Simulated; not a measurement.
# ZnCd2S3: what a guessed cell relaxes into, part 3 of 3

The task: take a trial cell of ZnCd2S3 to zero force and stress.

DFT PBE, scalar-relativistic, plane waves, PAW. The steps go on from the part before.

**4. Full relaxation**

The end of the coarse run is made exact in the group found at a tolerance of 0.06 Å and reduced to its primitive cell.

The input, input.yaml:

```yaml
crystal:
  lattice:
    - [4.0679365326, 0.0, 0.0]
    - [-2.0339682663, 3.5229363782, 0.0]
    - [0.0, 0.0, 20.1242798329]
  atoms:
    - { symbol: Zn, position: [0.0, 0.0, 3.39293e-05] }
    - { symbol: Zn, position: [0.0, 0.0, 0.5000339293] }
    - { symbol: Cd, position: [0.3333333333, 0.6666666667, 0.1637552586] }
    - { symbol: Cd, position: [0.6666666667, 0.3333333333, 0.6637552586] }
    - { symbol: Cd, position: [0.6666666667, 0.3333333333, 0.3381613926] }
    - { symbol: Cd, position: [0.3333333333, 0.6666666667, 0.8381613926] }
    - { symbol: S, position: [0.0, 0.0, 0.1169467949] }
    - { symbol: S, position: [0.0, 0.0, 0.6169467949] }
    - { symbol: S, position: [0.3333333333, 0.6666666667, 0.2906152704] }
    - { symbol: S, position: [0.6666666667, 0.3333333333, 0.7906152704] }
    - { symbol: S, position: [0.6666666667, 0.3333333333, 0.4654873542] }
    - { symbol: S, position: [0.3333333333, 0.6666666667, 0.9654873542] }
basis:
  ecutwfc: 420
kpoints:
  mp_grid: { grid: [12, 12, 2] }
hamiltonian:
  xc: pbe
scf:
  occupations: { method: gaussian, width: 0.02 }
output:
  forces: true
  stress: true
  eigenvalues: true
  write_density: true
  write_potential: true
  elf: true
  volumetric_format: npy
relax:
  adjacent_minimum: "off"
  f_tol: 0.01
  max_steps: 80
  cell: { stress_tol: 0.05 }
```

Command:

```bash
dft run input.yaml --threads 1 --pin off --max-ram 2560MiB --backend cpu --events-out ev --progress --plain --runs-dir out
```

Log:

```text
Warning: RAYON_NUM_THREADS=1 ignored (pool sized by the plan → 1); use --threads N
Engine: dft, x86_64-unknown-linux-gnu
Pseudopotentials: kind: paw
Pseudopotential: Zn, paw, valence charge 12, recommended cutoff 420 eV (normal), Zn.paw
Pseudopotential: Cd, paw, valence charge 20, recommended cutoff 420 eV (normal), Cd.paw
Pseudopotential: S, paw, valence charge 6, recommended cutoff 420 eV (normal), S.paw
Functional definition: PBE
  parameter kappa = 0.804
  parameter beta = 0.06672455060314922
  exchange = pbe_x(kappa = kappa, mu = beta*pi^2/3)
  correlation = pbe_c(beta = beta)
Crystal: 12 atoms, lattice volume = 288.403 Å³
Basis set: ecut = 420 eV, 5623 PW (Γ), exchange–correlation on 60×60×270 points (8 copies of the dense FFT grid, shifted against one another)
Bands: 84, of which v1, the nominal top of the filled ones, is band 70 counted from 1 (69 counted from 0)
Symmetry: 12 space group operations
Space group: P63mc (ITA 186), of the structure as read, at distance tolerance 6.6e-5 Å
k-points: 38 of 288
Non-local potential: Zn, projectors of the file, l = 0: 2, l = 1: 2, l = 2: 3, l = 3: 1
Non-local potential: Cd, projectors of the file, l = 0: 3, l = 1: 2, l = 2: 2, l = 3: 1
Non-local potential: S, projectors of the file, l = 0: 2, l = 1: 2, l = 2: 2
PAW form: soft (Blöchl's): semilocal exchange-correlation on the pseudo side does not see the compensation charge
PAW one-centre angular grid: Zn, 590 points (default); XC on 64 Gauss nodes
PAW one-centre angular grid: Cd, 590 points (default); XC on 64 Gauss nodes
PAW one-centre angular grid: S, 110 points (default); XC on 64 Gauss nodes
Initial density: superposition of atomic densities (neutral atoms: chi_scale 0, normalization atom), corrected by the library's trained network
Initial wavefunctions: pseudopotential atomic-orbital guess
Functional: x = pbe(κ = 0.804, μ = 0.2195149727645171), c = pbe(β = 0.06672455060314922)
SCF iter   1: F=—  HF=-45076.440955 eV  |F-HF|=—  |Δ(HF+E_count)|=         —  Δρ=6.99e-4  dr2=6.07e-3  ethr=1.77e-3  ⟨swp⟩=6.5  Hψ=11620  notcnv=0  defer=35
preconditioner: auto → Resta (q_TF=auto, 2.419 Å⁻¹)  ε∞=5.4  [insulator: Δε(μ)=1.164 eV  Ē_g=10.892 eV  σ=0.020 eV  W_gap=1.00  n_scr=80 (ndim 8)  ℏωp=22.7 eV  f_vac=0.108  D(μ)=0.00/eV (n_scr^D=0)  ε∞_Penn≈5.4]
SCF iter   2: F=—  HF=-45076.443980 eV  |F-HF|=—  |Δ(HF+E_count)|=   3.02e-3  Δρ=3.90e-4  dr2=1.48e-3  ethr=4.34e-6  ⟨swp⟩=2.0  Hψ=5851  notcnv=0  defer=200
SCF iter   3: F=—  HF=-45076.443980 eV  |F-HF|=—  |Δ(HF+E_count)|=   8.48e-7  Δρ=2.67e-4  dr2=2.45e-4  ethr=1.06e-6  ⟨swp⟩=2.0  Hψ=3981  notcnv=0  defer=200
SCF iter   4: F=—  HF=-45076.443928 eV  |F-HF|=—  |Δ(HF+E_count)|=   5.27e-5  Δρ=1.12e-4  dr2=6.05e-5  ethr=1.75e-7  ⟨swp⟩=2.0  Hψ=4029  notcnv=0  defer=200
SCF iter   5: F=—  HF=-45076.443993 eV  |F-HF|=—  |Δ(HF+E_count)|=   6.57e-5  Δρ=5.04e-5  dr2=1.20e-5  ethr=4.32e-8  ⟨swp⟩=2.0  Hψ=3947  notcnv=0  defer=200
SCF iter   6: F=—  HF=-45076.443998 eV  |F-HF|=—  |Δ(HF+E_count)|=   4.58e-6  Δρ=1.71e-5  dr2=1.10e-6  ethr=8.56e-9  ⟨swp⟩=2.0  Hψ=4878  notcnv=0  defer=200
SCF iter   7: F=—  HF=-45076.443999 eV  |F-HF|=—  |Δ(HF+E_count)|=   1.24e-6  Δρ=7.37e-6  dr2=1.69e-7  ethr=7.84e-10  ⟨swp⟩=2.0  Hψ=4953  notcnv=0  defer=200
SCF iter   8: F=-45076.443999 eV  HF=-45076.443999 eV  |F-HF|=2.47e-8  |Δ(HF+E_count)|=   1.81e-7  Δρ=1.99e-6  dr2=1.41e-8  ethr=7.14e-11  ⟨swp⟩=14.1  Hψ=21078  notcnv=0
SCF 1 converged in 8 iterations: F = -45076.443999 eV  dr2 = 1.41e-8
relax step   1: F+E_penalty+E_count = -45076.44399948 eV  Δ(F+E_penalty+E_count) = +0.000e0 eV  max|allowed force component| = 2.025e-2 eV/Å  Δτ_max = 0.0000 Å  P = -0.009 GPa  Ω = 288.403 Å³  (8 SCF iters, dr2 threshold 1.00e-7 eV, accepted)
Crystal: 12 atoms, lattice volume = 288.338 Å³
Initial density: handed on by an earlier stage of this run
Initial wavefunctions: those handed on with the density
iter 1 solved again at ethr=2.14e-8 eV; its pass at ethr=3.10e-3 eV (dr2=2.99e-5 eV) is discarded
SCF iter   1: F=—  HF=-45076.444044 eV  |F-HF|=—  |Δ(HF+E_count)|=         —  Δρ=1.11e-4  dr2=3.22e-5  ethr=2.14e-8  ⟨swp⟩=2.2  Hψ=11325  notcnv=0
preconditioner: auto → Resta (q_TF=auto, 2.419 Å⁻¹)  ε∞=5.4  [insulator: Δε(μ)=1.184 eV  Ē_g=10.887 eV  σ=0.020 eV  W_gap=1.00  n_scr=80 (ndim 8)  ℏωp=22.7 eV  f_vac=0.107  D(μ)=0.00/eV (n_scr^D=0)  ε∞_Penn≈5.4]
SCF iter   2: F=—  HF=-45076.443982 eV  |F-HF|=—  |Δ(HF+E_count)|=   6.19e-5  Δρ=5.59e-5  dr2=7.53e-6  ethr=2.14e-8  ⟨swp⟩=2.6  Hψ=4934  notcnv=0
SCF iter   3: F=—  HF=-45076.444119 eV  |F-HF|=—  |Δ(HF+E_count)|=   1.37e-4  Δρ=1.36e-5  dr2=9.41e-7  ethr=5.38e-9  ⟨swp⟩=2.1  Hψ=4895  notcnv=0
SCF iter   4: F=—  HF=-45076.444119 eV  |F-HF|=—  |Δ(HF+E_count)|=   6.16e-8  Δρ=1.47e-5  dr2=4.19e-7  ethr=6.72e-10  ⟨swp⟩=2.0  Hψ=4302  notcnv=0
SCF iter   5: F=—  HF=-45076.444119 eV  |F-HF|=—  |Δ(HF+E_count)|=   2.39e-7  Δρ=3.30e-6  dr2=3.30e-8  ethr=2.99e-10  ⟨swp⟩=2.0  Hψ=4264  notcnv=0
SCF iter   6: F=-45076.444119 eV  HF=-45076.444119 eV  |F-HF|=3.23e-9  |Δ(HF+E_count)|=   1.45e-8  Δρ=9.56e-7  dr2=3.58e-9  ethr=1.83e-11  ⟨swp⟩=8.1  Hψ=17873  notcnv=0
SCF 2 converged in 6 iterations: F = -45076.444119 eV  dr2 = 3.58e-9
relax step   2: F+E_penalty+E_count = -45076.44411868 eV  Δ(F+E_penalty+E_count) = -1.192e-4 eV  max|allowed force component| = 4.707e-3 eV/Å  Δτ_max = 0.0019 Å  P = -0.003 GPa  Ω = 288.338 Å³  energy of the carried Pulay correction = +1.696e-5 eV  (6 SCF iters, dr2 threshold 2.56e-8 eV, accepted)
Initial wavefunctions: pseudopotential atomic-orbital guess (no wavefunctions were taken with the density)
iter 1 solved again at ethr=9.70e-8 eV; its pass at ethr=3.10e-3 eV (dr2=1.36e-4 eV) is discarded
SCF iter   1: F=—  HF=-45076.443999 eV  |F-HF|=—  |Δ(HF+E_count)|=         —  Δρ=1.21e-6  dr2=4.13e-9  ethr=9.70e-8  ⟨swp⟩=3.9  Hψ=21090  notcnv=0
eigensolver tolerance schedule: the retry pair's looser diagonalisation over-reported the residual by 32885.12 of it (diagonalisation noise at an unbounded share of the residual, at the tolerance the schedule requests for it); recorded, not acted on — ethr = c·dr2/N_el stays at c = 1.0e-1
preconditioner: auto → Resta (q_TF=auto, 2.419 Å⁻¹)  ε∞=5.4  [insulator: Δε(μ)=1.183 eV  Ē_g=10.888 eV  σ=0.020 eV  W_gap=1.00  n_scr=80 (ndim 8)  ℏωp=22.7 eV  f_vac=0.107  D(μ)=0.00/eV (n_scr^D=0)  ε∞_Penn≈5.4]
SCF iter   2: F=—  HF=-45076.444101 eV  |F-HF|=—  |Δ(HF+E_count)|=   1.02e-4  Δρ=1.07e-6  dr2=2.90e-9  ethr=2.95e-12  ⟨swp⟩=3.0  Hψ=8335  notcnv=0
SCF iter   3: F=—  HF=-45076.444101 eV  |F-HF|=—  |Δ(HF+E_count)|=  6.62e-10  Δρ=4.73e-7  dr2=1.12e-9  ethr=2.07e-12  ⟨swp⟩=2.0  Hψ=3912  notcnv=0
SCF iter   4: F=—  HF=-45076.444101 eV  |F-HF|=—  |Δ(HF+E_count)|=   1.16e-9  Δρ=3.37e-7  dr2=4.16e-10  ethr=1.00e-12  ⟨swp⟩=2.3  Hψ=4807  notcnv=0
SCF iter   5: F=—  HF=-45076.444101 eV  |F-HF|=—  |Δ(HF+E_count)|=  3.35e-10  Δρ=2.63e-7  dr2=1.29e-10  ethr=1.00e-12  ⟨swp⟩=2.1  Hψ=3707  notcnv=0
SCF iter   6: F=-45076.444101 eV  HF=-45076.444101 eV  |F-HF|=2.18e-11  |Δ(HF+E_count)|=  3.64e-11  Δρ=7.22e-8  dr2=1.14e-11  ethr=1.00e-12  ⟨swp⟩=6.1  Hψ=13330  notcnv=0
SCF 3 converged in 6 iterations: F = -45076.444101 eV  dr2 = 1.14e-11
relax step   3: F+E_penalty+E_count = -45076.44410088 eV  Δ(F+E_penalty+E_count) = +1.780e-5 eV  max|allowed force component| = 4.700e-3 eV/Å  Δτ_max = 0.0000 Å  P = -0.003 GPa  Ω = 288.338 Å³  stress off target by 7.74e-3 GPa  SCF on the basis re-selected at this cell (its energy is not comparable with the rows above)  (6 SCF iters)
basis re-selected at this cell: Δ(F+E_penalty+E_count) = +1.780e-5 eV, ΔP = +0.000 GPa vs the last step (what re-selecting the basis moved, of the pressure what is left beyond the Pulay correction that the steps carried, after the strain that the cell walked since its last selection, with what the two solves' SCF thresholds leave and, on support functions, any second-order correction that the steps lacked; it is no measure of the basis error at this ecutwfc). This SCF's stress stands 7.74e-3 GPa from its target on what of the cell is left free (relax.cell.stress_tol is 5.00e-2 GPa) and its largest allowed force component is 4.70e-3 eV/Å (relax.f_tol is 1.00e-2 eV/Å): within both
SCF converged after 6 iterations
Free energy (F): -45076.444101 eV
Harris-Foulkes:  -45076.444101 eV  (|F-HF|=2.18e-11)
Internal energy: -45076.444101 eV  (E = F + TS)
E sigma→0 (E₀):  -45076.444101 eV
Fermi energy:    6.723554 eV
--- Per-component energies (eV) ---
  E_band       = -2078.050907
  E_kinetic    = 2918.423979
  E_local      = -20755.392597  (includes V_loc(G=0)·N_el)
  E_nonlocal   = 1536.087024
  E_hartree    = 9362.279463
  E_xc         = -1561.155104
  E_vxc        = -1511.224699  (∫ρ·V_xc dr)
  E_paw        = -23594.717165  (= ΣΔE_a)
  E_vpaw       = -2990.502586  (= ΣTr[D̂ρ^β])
  E_aug_tail   = -0.000653  (compensation charges beyond the density's cutoff)
  E_ewald      = -12981.969047
  E_smearing   = -0.000000  (= −TS)
  E_closure    = 0.000000  (closes the sum)
  Σ components = -45076.444101   (vs F -45076.444101, Δ=0.00e0)
--- Forces (eV/Å), atoms counted from 1 ---
  atom   1  Zn     0.00000000    -0.00000000     0.00177447
  atom   2  Zn     0.00000000     0.00000000     0.00177447
  atom   3  Cd     0.00000000     0.00000000     0.00470086
  atom   4  Cd     0.00000000    -0.00000000     0.00470086
  atom   5  Cd     0.00000000     0.00000000     0.00403744
  atom   6  Cd     0.00000000    -0.00000000     0.00403744
  atom   7  S     -0.00000000    -0.00000000    -0.00371395
  atom   8  S      0.00000000     0.00000000    -0.00371395
  atom   9  S     -0.00000000    -0.00000000    -0.00462786
  atom  10  S      0.00000000     0.00000000    -0.00462786
  atom  11  S      0.00000000    -0.00000000    -0.00216756
  atom  12  S      0.00000000     0.00000000    -0.00216756
  max |Σ_I F_I| component: 6.79e-6 eV/Å
--- Stress (GPa, compression-positive) ---
       -0.000037       0.000000      -0.000000
        0.000000      -0.000037      -0.000000
       -0.000000      -0.000000      -0.007745
  P = ⅓ Tr σ = -0.0026 GPa (-0.026 kbar)
--- Band table (eV; the first three rows and the last of 38) ---
  k-point 0: bands = ["-95.1576", "-95.1576", "-95.1478", "-95.1478", "-56.2322", "-56.2322", "-56.2322", "-56.2322", "-56.2248", "-56.2248", "-56.2216", "-56.2216", "-56.2216", "-56.2216", "-56.2175", "-56.2175", "-6.3122", "-6.2608", "-6.0449", "-5.9043", "-5.8145", "-5.7262", "-1.5073", "-1.5073", "-1.5066", "-1.5066", "-1.4891", "-1.4520", "-1.4520", "-1.4511", "-1.4511", "-1.4264", "-1.1652", "-1.1008", "-1.1008", "-1.1000", "-1.1000", "-1.0773", "-1.0773", "-1.0763", "-1.0763", "-1.0659", "0.0215", "0.0215", "0.0216", "0.0216", "0.1033", "0.2059", "0.3152", "0.3152", "0.3154", "0.3154", "1.5906", "2.5312", "2.6624", "4.3988", "4.5492", "5.2283", "5.2283", "5.2849", "5.2849", "5.6744", "5.6744", "5.8501", "5.8501", "5.9634", "6.0092", "6.0092", "6.1318", "6.1318", "7.3151", "8.3643", "8.5951", "8.8266", "9.1801", "9.4527", "11.8290", "12.3312", "12.3312", "12.3602", "12.4314", "12.4314", "12.4667", "12.5325"]
  k-point 1: bands = ["-95.1576", "-95.1576", "-95.1478", "-95.1478", "-56.2322", "-56.2322", "-56.2322", "-56.2322", "-56.2248", "-56.2248", "-56.2216", "-56.2216", "-56.2216", "-56.2216", "-56.2175", "-56.2175", "-6.2901", "-6.2901", "-5.9834", "-5.9834", "-5.7579", "-5.7579", "-1.5070", "-1.5070", "-1.5070", "-1.5070", "-1.4622", "-1.4622", "-1.4515", "-1.4515", "-1.4515", "-1.4515", "-1.1111", "-1.1111", "-1.1004", "-1.1004", "-1.1004", "-1.1004", "-1.0768", "-1.0768", "-1.0768", "-1.0768", "0.0215", "0.0215", "0.0215", "0.0215", "0.1489", "0.1489", "0.3153", "0.3153", "0.3153", "0.3153", "1.8879", "1.8879", "3.4983", "3.4983", "5.2538", "5.2538", "5.2538", "5.2538", "5.4159", "5.4159", "5.7504", "5.7504", "5.7504", "5.7504", "6.0852", "6.0852", "6.0852", "6.0852", "7.7961", "7.7961", "8.7877", "8.7877", "9.3369", "9.3369", "12.0139", "12.0139", "12.3768", "12.3768", "12.3768", "12.3768", "12.5699", "12.5699"]
  k-point 2: bands = ["-95.1576", "-95.1576", "-95.1478", "-95.1478", "-56.2323", "-56.2323", "-56.2322", "-56.2322", "-56.2248", "-56.2248", "-56.2216", "-56.2216", "-56.2216", "-56.2216", "-56.2175", "-56.2175", "-6.2816", "-6.2316", "-6.0218", "-5.8861", "-5.7976", "-5.7129", "-1.4964", "-1.4957", "-1.4928", "-1.4899", "-1.4789", "-1.4474", "-1.4398", "-1.4385", "-1.4377", "-1.4078", "-1.1675", "-1.1129", "-1.1052", "-1.1016", "-1.1006", "-1.0989", "-1.0752", "-1.0741", "-1.0635", "-1.0259", "0.0239", "0.0245", "0.0308", "0.0308", "0.1127", "0.2096", "0.3131", "0.3141", "0.3153", "0.3155", "1.6406", "2.5461", "2.6821", "4.2716", "4.4806", "4.9630", "5.0085", "5.1439", "5.2058", "5.4103", "5.5989", "5.6146", "5.6745", "5.7892", "5.8149", "5.9525", "5.9532", "6.0849", "7.7571", "8.6432", "8.8088", "9.1079", "9.4455", "9.7206", "11.7276", "12.1207", "12.2387", "12.2779", "12.4608", "12.4750", "12.5488", "12.5751"]
  k-point 37: bands = ["-95.1576", "-95.1576", "-95.1478", "-95.1478", "-56.2327", "-56.2327", "-56.2326", "-56.2326", "-56.2247", "-56.2247", "-56.2220", "-56.2220", "-56.2220", "-56.2220", "-56.2175", "-56.2175", "-5.6719", "-5.6719", "-5.6286", "-5.6286", "-5.5871", "-5.5871", "-1.3853", "-1.3853", "-1.3589", "-1.3589", "-1.3143", "-1.3143", "-1.1622", "-1.1622", "-1.1501", "-1.1501", "-1.1266", "-1.1266", "-1.1038", "-1.1038", "-1.0952", "-1.0952", "-0.7612", "-0.7612", "-0.5476", "-0.5476", "0.1540", "0.1540", "0.2304", "0.2304", "0.2526", "0.2526", "0.3059", "0.3059", "0.5119", "0.5119", "1.8206", "1.8206", "2.2275", "2.2275", "2.4159", "2.4159", "3.1806", "3.1806", "3.7541", "3.7541", "3.9906", "3.9906", "4.4785", "4.4785", "4.6557", "4.6557", "4.8257", "4.8257", "10.4823", "10.4823", "10.7051", "10.7051", "10.7560", "10.7560", "11.5643", "11.5643", "11.5693", "11.5693", "12.6514", "12.6514", "13.3268", "13.3268"]
--- Relaxed structure (2 steps of the walk, 2 accepted, 1 SCFs on fresh bases) ---
  F+E_penalty+E_count = -45076.44410088 eV   max|allowed force component| = 4.700e-3 eV/Å   (the final SCF, on the basis selected at the relaxed cell)
  cell:  # Å, volume = 288.3377 Å³
    - [4.06742179097622, 0.0, 1.196617540150216e-36]
    - [-2.03371089548811, 3.5224905988918063, -8.657413348194003e-37]
    - [-3.246300892801419e-36, 0.0, 20.124838823104582]
  atoms:
    - { symbol: Zn, position: [1.0022670423532503e-33, 2.0439875424353552e-33, -1.7153764501995394e-5] }
    - { symbol: Zn, position: [-1.038683371490076e-33, -2.0379132852512974e-33, 0.4999828462354981] }
    - { symbol: Cd, position: [0.3333333333333333, 0.6666666666666666, 0.1638484157573174] }
    - { symbol: Cd, position: [0.6666666666666666, 0.3333333333333333, 0.6638484157573173] }
    - { symbol: Cd, position: [0.6666666666666666, 0.3333333333333333, 0.33822872604306137] }
    - { symbol: Cd, position: [0.3333333333333333, 0.6666666666666666, 0.8382287260430612] }
    - { symbol: S, position: [3.4886393874078494e-34, 1.2421855941397628e-33, 0.11690066465082524] }
    - { symbol: S, position: [-7.810982375642376e-35, -1.1267747076426697e-33, 0.6169006646508253] }
    - { symbol: S, position: [0.3333333333333333, 0.6666666666666666, 0.29057708900641765] }
    - { symbol: S, position: [0.6666666666666666, 0.3333333333333333, 0.7905770890064177] }
    - { symbol: S, position: [0.6666666666666666, 0.3333333333333333, 0.4654622583068804] }
    - { symbol: S, position: [0.3333333333333333, 0.6666666666666666, 0.9654622583068805] }
```

Wall time 4.6 min (1 thread of Intel Xeon Platinum 8259CL at 2.50GHz (Skylake/Cascade Lake), shared host); peak memory 0.99 GiB.

The steps of the relaxation:

| step | E - E(step 1) (eV/cell) | largest force component (eV/Å) | pressure (GPa) | volume (Å³) |
| --- | --- | --- | --- | --- |
| 1 | 0.0000 | 0.0202 | -0.01 | 288.40 |
| 2 | -0.0001 | 0.0047 | 0.00 | 288.34 |
| 3 | -0.0001 | 0.0047 | 0.00 | 288.34 |

Step 1 is the start. Step 3 repeats the geometry before it on a plane-wave basis chosen anew for that cell, so its energy need not be comparable with the rows above.

|  | before | after | change |
| --- | --- | --- | --- |
| a (Å) | 4.068 | 4.067 | 0.0 % |
| b (Å) | 4.068 | 4.067 | 0.0 % |
| c (Å) | 20.124 | 20.125 | 0.0 % |
| volume (Å³/atom) | 24.03 | 24.03 | 0.0 % |
| shortest distance (Å) | 2.353 | 2.353 | 0.0 % |
| space group (0.01 Å) | P6_3mc | P6_3mc | same |

Forces and stress were held to the start's 12 operations: a distortion of lower symmetry was not tested.

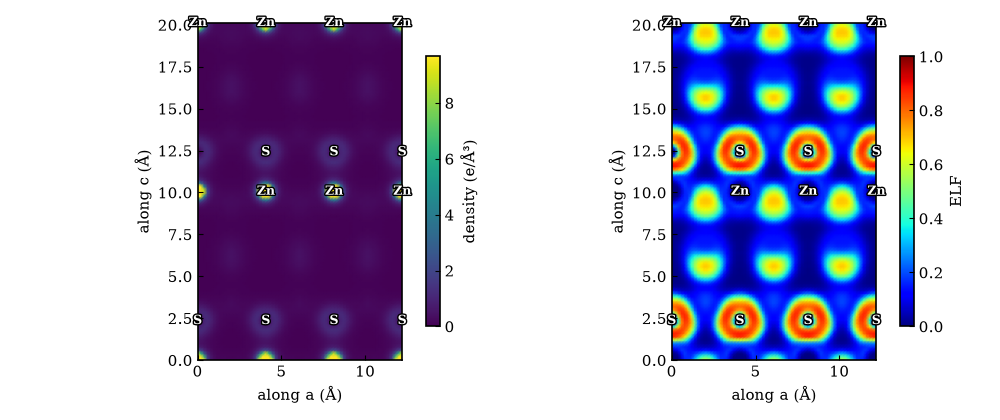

Density (left) and ELF (right) in a lattice plane of the grid's cell (edges 4.07 and 20.12 Å, at 0.000 of the third edge), which holds Zn and S. Only atoms in the plane are labelled; the density scale stops at 9.66 e/Å³. Both are smooth fields of the valence electrons: close to the nuclei they are not physical.

Outside the cores ELF peaks at 0.89 in the shell around S, 0.8 Å from S; 0.89 on the S–Zn line, 0.9 Å from S; 0.88 on the S–Cd line, 0.9 Å from S.

**5. Results**

The summary covers parts 1 to 3. Changes of volume or cell count from the first structure of part 1.

```
                              quantity                                                                        value
symmetry at the end (tolerance 0.02 Å)                                                 space group P6_3mc (No. 186)
                     conventional cell  a = 4.067 Å, b = 4.067 Å, c = 20.125 Å, α = 90.00°, β = 90.00°, γ = 120.00°
                                volume                                                                24.03 Å³/atom
              energy over the elements                                                                -0.68 eV/atom
                       gap on the mesh                                                                      1.18 eV
```

The space group P6_3mc (No. 186) is kept, and the volume per atom grows by 8.0 % from the first guess. It lies below the elements, which doesn't yet make it stable: competing phases were not computed in this session. No finished test with a distortion of lower symmetry is shown, so the end may be a saddle point.
